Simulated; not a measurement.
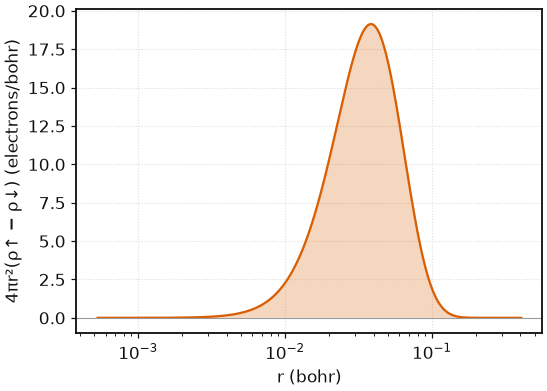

The americium ion Am⁹⁰⁺ in the configuration [He] 2s2 2p1 (high spin). Computed with the in-house radial solver: scalar-relativistic Kohn-Sham, PBEsol, spin-polarised, spherical densities, finite nucleus.

The plot shows the radial spin density.

**Read the plot.**

The curve integrates to 1 unpaired electron, held by 2p (+1). Its largest value, 19.1 electrons/bohr, lies near r = 0.038 bohr. Regions of the opposite sign are negligible.

The run behind this took 0.07 s of wall time on one thread (processor not recorded).
